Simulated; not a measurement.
# Molecular dynamics of GaN₂H₅ClF (part 1 of 3)

- system: GaN₂H₅ClF
- method: RHF/def2-SVP

It belongs to a series of runs on one base structure; here: dynamics from the highest image of the converged band. Figures and captions count atoms from 1; the log counts them from 0 in places.

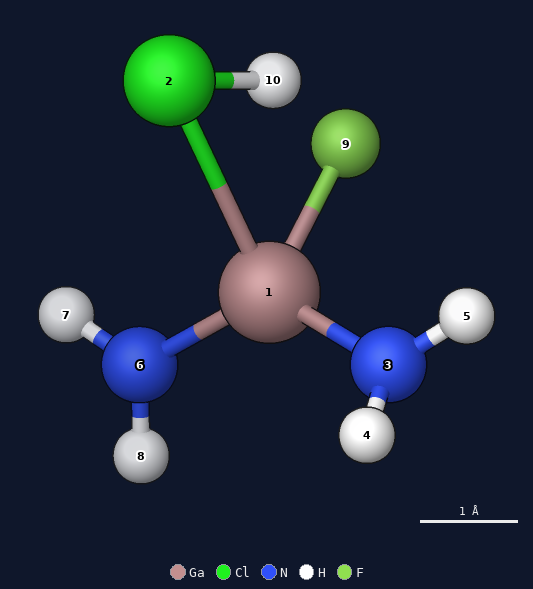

Figure 1. The starting structure (ball-and-stick view, seen at a tilt; atoms are numbered from 1 in the order of the input). Sticks mark near contacts.

## Summary

- outcome: finished
- mean temperature over the second half: 753 K
- trajectory: 200 steps, 100 fs
- ensemble: nve
- temperature in the input: 300.0 K
- time step: 0.5 fs
- potential energy (last step): −70573.5892 eV
- mean-field energy (last step): −70573.5892 eV
- largest force (length of the vector) (last step): 1.852 eV/Å
- hardware: 2 threads of Arm Neoverse V1, 24 GiB of memory available, shared host
- wall time: 6.9 min (CPU time 13 min)
- peak memory: 0.28 GiB

## Notes

So short a trajectory is not equilibrated.

## Input file
```yaml
crystal:
  periodic: [false, false, false]
  atoms:
    - { symbol: Ga, position_ang: [0.017192, 0.395971, -0.293944] }
    - { symbol: Cl, position_ang: [-0.064208, -0.12278, 2.250672] }
    - { symbol: "N", position_ang: [1.636052, 0.15473, -1.05293] }
    - { symbol: H, position_ang: [1.887303, -0.690297, -1.526393] }
    - { symbol: H, position_ang: [2.448412, 0.634252, -0.717799] }
    - { symbol: "N", position_ang: [-1.624432, -0.063719, -0.875126] }
    - { symbol: H, position_ang: [-2.434365, -0.085556, -0.288936] }
    - { symbol: H, position_ang: [-1.860631, -0.156971, -1.842444] }
    - { symbol: F, position_ang: [0.109314, 1.983555, 0.756108] }
    - { symbol: H, position_ang: [0.04186, 1.261915, 1.730492] }
basis:
  gaussian: { orbitals: def2-SVP }
hamiltonian:
  xc: hf
md:
  timestep: 0.5
  n_steps: 200
  ensemble: nve
  temperature: 300.0
  initial_velocities: maxwell_boltzmann
  seed: 11217
```

Command:
```bash
dft run input.yaml --threads 2 --pin off --max-ram 3072MiB --backend cpu --events-out ev --progress --plain --runs-dir out
```

## Output
```
Engine: dft, aarch64-unknown-linux-gnu
Functional definition: HF
  exchange = exact_x
  correlation = 0
1241 factors; integrals over basis functions are off by at most 4.6e-4 eV
mean field evaluation 1: about -70568.9416 eV, gradient 4.6e1 eV
mean field evaluation 2: about -70569.0032 eV, gradient 4.6e1 eV
mean field evaluation 4: about -70573.2020 eV, gradient 3.1e0 eV
mean field evaluation 8: about -70573.2350 eV, gradient 2.5e-4 eV
mean field -70573.23496789 eV, -2593.5185488131 hartree, gradient 1.7e-5 eV, S^2 0.000000; 0 other end points of the search recorded, 0 dependent functions left out
the calculation of the forces begins
reference -70573.23496789 eV, -2593.5185488131 hartree; 38, 38 occupied and 79, 79 virtual orbitals, 1241 factors
md step     0: t =     0.00 fs  T =   300.0 K  F+E_penalty+E_count = -70573.23496789 eV  E_kin = 0.310224 eV  conserved = -70572.92474389 eV  (36 SCF iters)
these checks for a lower state are left out or cut short: starts, cluster_reference, orbital_swaps, neighbouring_geometries, increment
1241 factors; integrals over basis functions are off by at most 4.3e-4 eV
mean field evaluation 16: about -70573.2254 eV, gradient 2.7e-3 eV
mean field -70573.22542044 eV, -2593.5181979510 hartree, gradient 2.6e-5 eV, S^2 0.000000; 0 other end points of the search recorded, 0 dependent functions left out
the calculation of the forces begins
reference -70573.22542044 eV, -2593.5181979510 hartree; 38, 38 occupied and 79, 79 virtual orbitals, 1241 factors
md step     1: t =     0.50 fs  T =   291.0 K  F+E_penalty+E_count = -70573.22542044 eV  E_kin = 0.300935 eV  conserved = -70572.92448580 eV  (35 SCF iters)
[... from here on the SCF iterations and repeated set-up lines of each step are left out, up to the last step ...]
md step     2: t =     1.00 fs  T =   268.1 K  F+E_penalty+E_count = -70573.20099391 eV  E_kin = 0.277283 eV  conserved = -70572.92371092 eV  (35 SCF iters)
md step     3: t =     1.50 fs  T =   242.6 K  F+E_penalty+E_count = -70573.17368619 eV  E_kin = 0.250857 eV  conserved = -70572.92282947 eV  (35 SCF iters)
md step     4: t =     2.00 fs  T =   226.8 K  F+E_penalty+E_count = -70573.15694040 eV  E_kin = 0.234551 eV  conserved = -70572.92238955 eV  (35 SCF iters)
md step     5: t =     2.50 fs  T =   227.0 K  F+E_penalty+E_count = -70573.15745198 eV  E_kin = 0.234783 eV  conserved = -70572.92266848 eV  (35 SCF iters)
md step     6: t =     3.00 fs  T =   239.4 K  F+E_penalty+E_count = -70573.17105210 eV  E_kin = 0.247605 eV  conserved = -70572.92344699 eV  (34 SCF iters)
md step     7: t =     3.50 fs  T =   253.1 K  F+E_penalty+E_count = -70573.18591435 eV  E_kin = 0.261713 eV  conserved = -70572.92420183 eV  (35 SCF iters)
md step     8: t =     4.00 fs  T =   257.1 K  F+E_penalty+E_count = -70573.19035929 eV  E_kin = 0.265855 eV  conserved = -70572.92450384 eV  (34 SCF iters)
md step     9: t =     4.50 fs  T =   246.8 K  F+E_penalty+E_count = -70573.17945707 eV  E_kin = 0.255205 eV  conserved = -70572.92425216 eV  (35 SCF iters)
md step    10: t =     5.00 fs  T =   225.5 K  F+E_penalty+E_count = -70573.15680219 eV  E_kin = 0.233169 eV  conserved = -70572.92363355 eV  (35 SCF iters)
md step    11: t =     5.50 fs  T =   202.0 K  F+E_penalty+E_count = -70573.13182751 eV  E_kin = 0.208878 eV  conserved = -70572.92294968 eV  (35 SCF iters)
md step    12: t =     6.00 fs  T =   186.3 K  F+E_penalty+E_count = -70573.11514877 eV  E_kin = 0.192676 eV  conserved = -70572.92247303 eV  (35 SCF iters)
md step    13: t =     6.50 fs  T =   185.5 K  F+E_penalty+E_count = -70573.11424031 eV  E_kin = 0.191870 eV  conserved = -70572.92236990 eV  (35 SCF iters)
md step    14: t =     7.00 fs  T =   201.2 K  F+E_penalty+E_count = -70573.13073303 eV  E_kin = 0.208056 eV  conserved = -70572.92267692 eV  (34 SCF iters)
md step    15: t =     7.50 fs  T =   228.7 K  F+E_penalty+E_count = -70573.15982240 eV  E_kin = 0.236526 eV  conserved = -70572.92329666 eV  (35 SCF iters)
md step    16: t =     8.00 fs  T =   259.1 K  F+E_penalty+E_count = -70573.19189506 eV  E_kin = 0.267891 eV  conserved = -70572.92400420 eV  (35 SCF iters)
md step    17: t =     8.50 fs  T =   282.1 K  F+E_penalty+E_count = -70573.21617216 eV  E_kin = 0.291675 eV  conserved = -70572.92449667 eV  (35 SCF iters)
md step    18: t =     9.00 fs  T =   291.0 K  F+E_penalty+E_count = -70573.22547224 eV  E_kin = 0.300955 eV  conserved = -70572.92451678 eV  (35 SCF iters)
md step    19: t =     9.50 fs  T =   286.3 K  F+E_penalty+E_count = -70573.22008697 eV  E_kin = 0.296052 eV  conserved = -70572.92403533 eV  (35 SCF iters)
md step    20: t =    10.00 fs  T =   275.3 K  F+E_penalty+E_count = -70573.20803710 eV  E_kin = 0.284675 eV  conserved = -70572.92336194 eV  (36 SCF iters)
md step    21: t =    10.50 fs  T =   268.1 K  F+E_penalty+E_count = -70573.20025948 eV  E_kin = 0.277262 eV  conserved = -70572.92299793 eV  (35 SCF iters)
md step    22: t =    11.00 fs  T =   270.7 K  F+E_penalty+E_count = -70573.20311222 eV  E_kin = 0.279875 eV  conserved = -70572.92323679 eV  (35 SCF iters)
md step    23: t =    11.50 fs  T =   280.6 K  F+E_penalty+E_count = -70573.21403039 eV  E_kin = 0.290164 eV  conserved = -70572.92386640 eV  (34 SCF iters)
md step    24: t =    12.00 fs  T =   290.3 K  F+E_penalty+E_count = -70573.22452579 eV  E_kin = 0.300191 eV  conserved = -70572.92433433 eV  (35 SCF iters)
md step    25: t =    12.50 fs  T =   293.8 K  F+E_penalty+E_count = -70573.22811392 eV  E_kin = 0.303851 eV  conserved = -70572.92426245 eV  (35 SCF iters)
md step    26: t =    13.00 fs  T =   292.1 K  F+E_penalty+E_count = -70573.22585200 eV  E_kin = 0.302072 eV  conserved = -70572.92378041 eV  (34 SCF iters)
md step    27: t =    13.50 fs  T =   291.5 K  F+E_penalty+E_count = -70573.22471742 eV  E_kin = 0.301390 eV  conserved = -70572.92332773 eV  (35 SCF iters)
md step    28: t =    14.00 fs  T =   298.1 K  F+E_penalty+E_count = -70573.23145583 eV  E_kin = 0.308264 eV  conserved = -70572.92319136 eV  (35 SCF iters)
md step    29: t =    14.50 fs  T =   314.3 K  F+E_penalty+E_count = -70573.24829182 eV  E_kin = 0.324963 eV  conserved = -70572.92332870 eV  (35 SCF iters)
md step    30: t =    15.00 fs  T =   338.1 K  F+E_penalty+E_count = -70573.27316970 eV  E_kin = 0.349591 eV  conserved = -70572.92357862 eV  (35 SCF iters)
md step    31: t =    15.50 fs  T =   365.6 K  F+E_penalty+E_count = -70573.30191240 eV  E_kin = 0.378041 eV  conserved = -70572.92387140 eV  (35 SCF iters)
md step    32: t =    16.00 fs  T =   391.8 K  F+E_penalty+E_count = -70573.32939133 eV  E_kin = 0.405180 eV  conserved = -70572.92421119 eV  (35 SCF iters)
md step    33: t =    16.50 fs  T =   411.2 K  F+E_penalty+E_count = -70573.34979729 eV  E_kin = 0.425253 eV  conserved = -70572.92454440 eV  (35 SCF iters)
md step    34: t =    17.00 fs  T =   418.8 K  F+E_penalty+E_count = -70573.35774002 eV  E_kin = 0.433041 eV  conserved = -70572.92469861 eV  (35 SCF iters)
md step    35: t =    17.50 fs  T =   412.5 K  F+E_penalty+E_count = -70573.35098416 eV  E_kin = 0.426527 eV  conserved = -70572.92445695 eV  (35 SCF iters)
md step    36: t =    18.00 fs  T =   396.4 K  F+E_penalty+E_count = -70573.33362626 eV  E_kin = 0.409884 eV  conserved = -70572.92374265 eV  (34 SCF iters)
md step    37: t =    18.50 fs  T =   381.2 K  F+E_penalty+E_count = -70573.31696157 eV  E_kin = 0.394170 eV  conserved = -70572.92279115 eV  (34 SCF iters)
md step    38: t =    19.00 fs  T =   380.6 K  F+E_penalty+E_count = -70573.31564275 eV  E_kin = 0.393521 eV  conserved = -70572.92212185 eV  (35 SCF iters)
md step    39: t =    19.50 fs  T =   403.8 K  F+E_penalty+E_count = -70573.33978398 eV  E_kin = 0.417552 eV  conserved = -70572.92223173 eV  (34 SCF iters)
md step    40: t =    20.00 fs  T =   449.1 K  F+E_penalty+E_count = -70573.38760968 eV  E_kin = 0.464380 eV  conserved = -70572.92322957 eV  (35 SCF iters)
md step    41: t =    20.50 fs  T =   502.1 K  F+E_penalty+E_count = -70573.44398161 eV  E_kin = 0.519241 eV  conserved = -70572.92474024 eV  (36 SCF iters)
md step    42: t =    21.00 fs  T =   541.7 K  F+E_penalty+E_count = -70573.48625947 eV  E_kin = 0.560149 eV  conserved = -70572.92611025 eV  (35 SCF iters)
md step    43: t =    21.50 fs  T =   549.2 K  F+E_penalty+E_count = -70573.49455300 eV  E_kin = 0.567900 eV  conserved = -70572.92665343 eV  (35 SCF iters)
md step    44: t =    22.00 fs  T =   518.9 K  F+E_penalty+E_count = -70573.46242672 eV  E_kin = 0.536565 eV  conserved = -70572.92586182 eV  (35 SCF iters)
md step    45: t =    22.50 fs  T =   464.5 K  F+E_penalty+E_count = -70573.40415031 eV  E_kin = 0.480318 eV  conserved = -70572.92383195 eV  (35 SCF iters)
md step    46: t =    23.00 fs  T =   416.1 K  F+E_penalty+E_count = -70573.35196543 eV  E_kin = 0.430242 eV  conserved = -70572.92172341 eV  (35 SCF iters)
md step    47: t =    23.50 fs  T =   403.1 K  F+E_penalty+E_count = -70573.33803615 eV  E_kin = 0.416885 eV  conserved = -70572.92115082 eV  (27 SCF iters)
md step    48: t =    24.00 fs  T =   433.8 K  F+E_penalty+E_count = -70573.37110311 eV  E_kin = 0.448603 eV  conserved = -70572.92249993 eV  (34 SCF iters)
md step    49: t =    24.50 fs  T =   489.7 K  F+E_penalty+E_count = -70573.43093088 eV  E_kin = 0.506401 eV  conserved = -70572.92452982 eV  (35 SCF iters)
md step    50: t =    25.00 fs  T =   541.5 K  F+E_penalty+E_count = -70573.48585384 eV  E_kin = 0.559955 eV  conserved = -70572.92589915 eV  (35 SCF iters)
md step    51: t =    25.50 fs  T =   567.5 K  F+E_penalty+E_count = -70573.51301136 eV  E_kin = 0.586804 eV  conserved = -70572.92620734 eV  (34 SCF iters)
md step    52: t =    26.00 fs  T =   561.0 K  F+E_penalty+E_count = -70573.50582427 eV  E_kin = 0.580159 eV  conserved = -70572.92566535 eV  (34 SCF iters)
md step    53: t =    26.50 fs  T =   529.2 K  F+E_penalty+E_count = -70573.47178952 eV  E_kin = 0.547225 eV  conserved = -70572.92456466 eV  (35 SCF iters)
md step    54: t =    27.00 fs  T =   488.1 K  F+E_penalty+E_count = -70573.42790893 eV  E_kin = 0.504697 eV  conserved = -70572.92321150 eV  (35 SCF iters)
md step    55: t =    27.50 fs  T =   457.7 K  F+E_penalty+E_count = -70573.39535056 eV  E_kin = 0.473299 eV  conserved = -70572.92205175 eV  (28 SCF iters)
md step    56: t =    28.00 fs  T =   455.0 K  F+E_penalty+E_count = -70573.39211704 eV  E_kin = 0.470511 eV  conserved = -70572.92160567 eV  (28 SCF iters)
md step    57: t =    28.50 fs  T =   486.3 K  F+E_penalty+E_count = -70573.42499987 eV  E_kin = 0.502830 eV  conserved = -70572.92217019 eV  (28 SCF iters)
md step    58: t =    29.00 fs  T =   543.1 K  F+E_penalty+E_count = -70573.48517295 eV  E_kin = 0.561582 eV  conserved = -70572.92359103 eV  (35 SCF iters)
md step    59: t =    29.50 fs  T =   604.8 K  F+E_penalty+E_count = -70573.55071126 eV  E_kin = 0.625381 eV  conserved = -70572.92533072 eV  (35 SCF iters)
md step    60: t =    30.00 fs  T =   646.4 K  F+E_penalty+E_count = -70573.59513631 eV  E_kin = 0.668451 eV  conserved = -70572.92668511 eV  (34 SCF iters)
md step    61: t =    30.50 fs  T =   649.7 K  F+E_penalty+E_count = -70573.59875686 eV  E_kin = 0.671834 eV  conserved = -70572.92692318 eV  (34 SCF iters)
md step    62: t =    31.00 fs  T =   613.6 K  F+E_penalty+E_count = -70573.56005802 eV  E_kin = 0.634518 eV  conserved = -70572.92554021 eV  (35 SCF iters)
md step    63: t =    31.50 fs  T =   560.3 K  F+E_penalty+E_count = -70573.50235480 eV  E_kin = 0.579383 eV  conserved = -70572.92297192 eV  (36 SCF iters)
md step    64: t =    32.00 fs  T =   526.6 K  F+E_penalty+E_count = -70573.46552563 eV  E_kin = 0.544513 eV  conserved = -70572.92101301 eV  (35 SCF iters)
md step    65: t =    32.50 fs  T =   539.3 K  F+E_penalty+E_count = -70573.47906383 eV  E_kin = 0.557715 eV  conserved = -70572.92134837 eV  (28 SCF iters)
md step    66: t =    33.00 fs  T =   594.4 K  F+E_penalty+E_count = -70573.53818430 eV  E_kin = 0.614679 eV  conserved = -70572.92350523 eV  (34 SCF iters)
md step    67: t =    33.50 fs  T =   662.1 K  F+E_penalty+E_count = -70573.61025074 eV  E_kin = 0.684675 eV  conserved = -70572.92557620 eV  (34 SCF iters)
md step    68: t =    34.00 fs  T =   711.5 K  F+E_penalty+E_count = -70573.66213040 eV  E_kin = 0.735707 eV  conserved = -70572.92642320 eV  (35 SCF iters)
md step    69: t =    34.50 fs  T =   727.5 K  F+E_penalty+E_count = -70573.67838791 eV  E_kin = 0.752267 eV  conserved = -70572.92612059 eV  (34 SCF iters)
md step    70: t =    35.00 fs  T =   712.6 K  F+E_penalty+E_count = -70573.66198488 eV  E_kin = 0.736868 eV  conserved = -70572.92511708 eV  (35 SCF iters)
md step    71: t =    35.50 fs  T =   681.0 K  F+E_penalty+E_count = -70573.62798437 eV  E_kin = 0.704215 eV  conserved = -70572.92376951 eV  (35 SCF iters)
md step    72: t =    36.00 fs  T =   652.8 K  F+E_penalty+E_count = -70573.59747664 eV  E_kin = 0.675035 eV  conserved = -70572.92244144 eV  (35 SCF iters)
md step    73: t =    36.50 fs  T =   647.5 K  F+E_penalty+E_count = -70573.59120428 eV  E_kin = 0.669571 eV  conserved = -70572.92163298 eV  (28 SCF iters)
md step    74: t =    37.00 fs  T =   676.7 K  F+E_penalty+E_count = -70573.62154620 eV  E_kin = 0.699730 eV  conserved = -70572.92181614 eV  (28 SCF iters)
md step    75: t =    37.50 fs  T =   737.2 K  F+E_penalty+E_count = -70573.68541454 eV  E_kin = 0.762311 eV  conserved = -70572.92310355 eV  (35 SCF iters)
md step    76: t =    38.00 fs  T =   810.2 K  F+E_penalty+E_count = -70573.76286412 eV  E_kin = 0.837783 eV  conserved = -70572.92508102 eV  (34 SCF iters)
md step    77: t =    38.50 fs  T =   867.4 K  F+E_penalty+E_count = -70573.82388465 eV  E_kin = 0.896983 eV  conserved = -70572.92690168 eV  (35 SCF iters)
md step    78: t =    39.00 fs  T =   884.3 K  F+E_penalty+E_count = -70573.84194430 eV  E_kin = 0.914438 eV  conserved = -70572.92750622 eV  (35 SCF iters)
md step    79: t =    39.50 fs  T =   855.1 K  F+E_penalty+E_count = -70573.81031746 eV  E_kin = 0.884209 eV  conserved = -70572.92610831 eV  (35 SCF iters)
md step    80: t =    40.00 fs  T =   802.2 K  F+E_penalty+E_count = -70573.75272624 eV  E_kin = 0.829497 eV  conserved = -70572.92322942 eV  (35 SCF iters)
md step    81: t =    40.50 fs  T =   766.3 K  F+E_penalty+E_count = -70573.71354513 eV  E_kin = 0.792408 eV  conserved = -70572.92113713 eV  (35 SCF iters)
md step    82: t =    41.00 fs  T =   776.0 K  F+E_penalty+E_count = -70573.72419456 eV  E_kin = 0.802476 eV  conserved = -70572.92171814 eV  (35 SCF iters)
md step    83: t =    41.50 fs  T =   824.4 K  F+E_penalty+E_count = -70573.77653377 eV  E_kin = 0.852457 eV  conserved = -70572.92407655 eV  (34 SCF iters)
md step    84: t =    42.00 fs  T =   879.0 K  F+E_penalty+E_count = -70573.83495561 eV  E_kin = 0.908983 eV  conserved = -70572.92597243 eV  (34 SCF iters)
md step    85: t =    42.50 fs  T =   911.1 K  F+E_penalty+E_count = -70573.86857118 eV  E_kin = 0.942117 eV  conserved = -70572.92645423 eV  (36 SCF iters)
md step    86: t =    43.00 fs  T =   910.2 K  F+E_penalty+E_count = -70573.86718677 eV  E_kin = 0.941269 eV  conserved = -70572.92591803 eV  (33 SCF iters)
md step    87: t =    43.50 fs  T =   882.3 K  F+E_penalty+E_count = -70573.83735387 eV  E_kin = 0.912414 eV  conserved = -70572.92494003 eV  (35 SCF iters)
md step    88: t =    44.00 fs  T =   841.5 K  F+E_penalty+E_count = -70573.79396016 eV  E_kin = 0.870163 eV  conserved = -70572.92379736 eV  (35 SCF iters)
md step    89: t =    44.50 fs  T =   805.1 K  F+E_penalty+E_count = -70573.75517616 eV  E_kin = 0.832496 eV  conserved = -70572.92268053 eV  (35 SCF iters)
md step    90: t =    45.00 fs  T =   789.7 K  F+E_penalty+E_count = -70573.73859229 eV  E_kin = 0.816620 eV  conserved = -70572.92197273 eV  (34 SCF iters)
md step    91: t =    45.50 fs  T =   805.3 K  F+E_penalty+E_count = -70573.75491935 eV  E_kin = 0.832719 eV  conserved = -70572.92220021 eV  (35 SCF iters)
md step    92: t =    46.00 fs  T =   847.7 K  F+E_penalty+E_count = -70573.80022133 eV  E_kin = 0.876598 eV  conserved = -70572.92362358 eV  (35 SCF iters)
md step    93: t =    46.50 fs  T =   896.4 K  F+E_penalty+E_count = -70573.85272932 eV  E_kin = 0.926952 eV  conserved = -70572.92577690 eV  (34 SCF iters)
md step    94: t =    47.00 fs  T =   922.0 K  F+E_penalty+E_count = -70573.88082351 eV  E_kin = 0.953458 eV  conserved = -70572.92736545 eV  (34 SCF iters)
md step    95: t =    47.50 fs  T =   905.2 K  F+E_penalty+E_count = -70573.86298417 eV  E_kin = 0.936083 eV  conserved = -70572.92690117 eV  (35 SCF iters)
md step    96: t =    48.00 fs  T =   855.5 K  F+E_penalty+E_count = -70573.80895476 eV  E_kin = 0.884693 eV  conserved = -70572.92426222 eV  (35 SCF iters)
md step    97: t =    48.50 fs  T =   809.9 K  F+E_penalty+E_count = -70573.75924107 eV  E_kin = 0.837470 eV  conserved = -70572.92177104 eV  (35 SCF iters)
md step    98: t =    49.00 fs  T =   801.4 K  F+E_penalty+E_count = -70573.75068748 eV  E_kin = 0.828728 eV  conserved = -70572.92195932 eV  (34 SCF iters)
md step    99: t =    49.50 fs  T =   828.7 K  F+E_penalty+E_count = -70573.78109393 eV  E_kin = 0.856925 eV  conserved = -70572.92416939 eV  (34 SCF iters)
md step   100: t =    50.00 fs  T =   862.5 K  F+E_penalty+E_count = -70573.81770639 eV  E_kin = 0.891859 eV  conserved = -70572.92584734 eV  (33 SCF iters)
md step   101: t =    50.50 fs  T =   877.4 K  F+E_penalty+E_count = -70573.83322106 eV  E_kin = 0.907286 eV  conserved = -70572.92593525 eV  (34 SCF iters)
```
